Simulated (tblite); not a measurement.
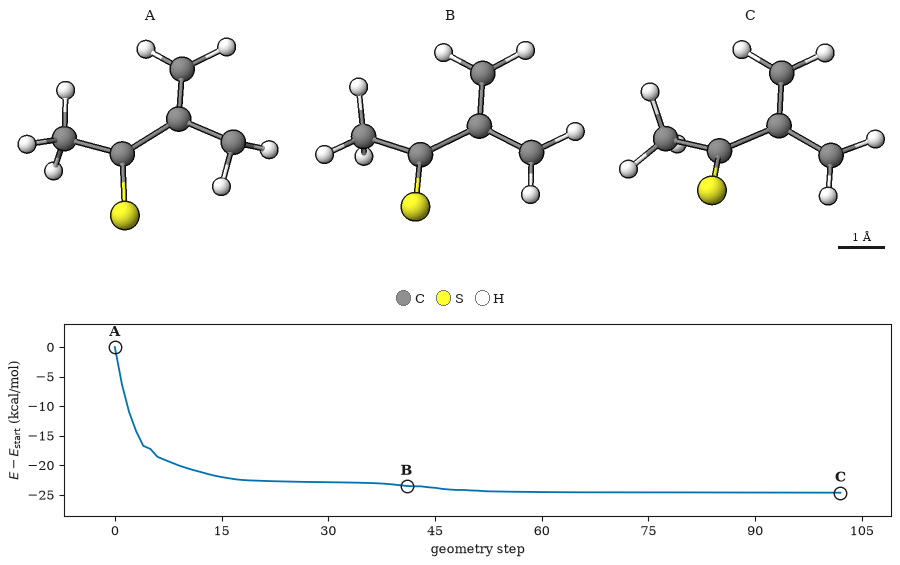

Frames of a relaxation of C$_{5}$H$_{7}$S (multiplicity 2), marked on the history of the run. A ball-and-stick model, seen at a tilt.

Theory: GFN2-xTB geometry optimisation, gas phase (tblite). 

Describe the path.

Answer. The energy falls by 24.6 kcal/mol in 102 geometry steps. The atom that moves furthest after the best rigid fit is the S atom (0.90 Å). By element the largest moves are S 0.90 Å, H 0.82 Å, C 0.44 Å. Some distances before and after: C–C 1.481 → 1.383 Å, C–C 1.325 → 1.383 Å, C–H 1.135 → 1.087 Å, C–H 1.113 → 1.074 Å. Among the angles between lasting bonds that change: C–C–H 107.0° → 120.8°, C–C–H 108.1° → 121.1°, H–C–H 109.0° → 118.1°. Groups turn about C–C by about 60°, C–C by about 25°. From step 0 to 41: an H atom moves most (0.57 Å), energy −23.5 kcal/mol. From step 41 to 102: the S atom moves most (0.49 Å), energy −1.14 kcal/mol.

| step | E − E(0), kcal/mol |
| --- | --- |
| 0 | 0.00 |
| 1 | -6.31 |
| 2 | -10.97 |
| 3 | -14.25 |
| 4 | -16.71 |
| 5 | -17.25 |
| 6 | -18.58 |
| 7 | -19.08 |
| 8 | -19.56 |
| 9 | -20.04 |
| 10 | -20.43 |
| 15 | -21.99 |
| 20 | -22.60 |
| 25 | -22.77 |
| 29 | -22.85 |
| 34 | -22.94 |
| 39 | -23.23 |
| 44 | -23.71 |
| 49 | -24.17 |
| 54 | -24.44 |
| 58 | -24.50 |
| 63 | -24.56 |
| 68 | -24.58 |
| 73 | -24.59 |
| 78 | -24.59 |
| 83 | -24.60 |
| 87 | -24.61 |
| 92 | -24.62 |
| 97 | -24.63 |
| 102 | -24.64 |

The GFN2-xTB geometry optimisation behind this (13 atoms in its input) took 0.54 s on one thread of Intel Xeon at 2.6 GHz, with a peak memory of 0.18 GiB. The host was shared, so the time is rough.
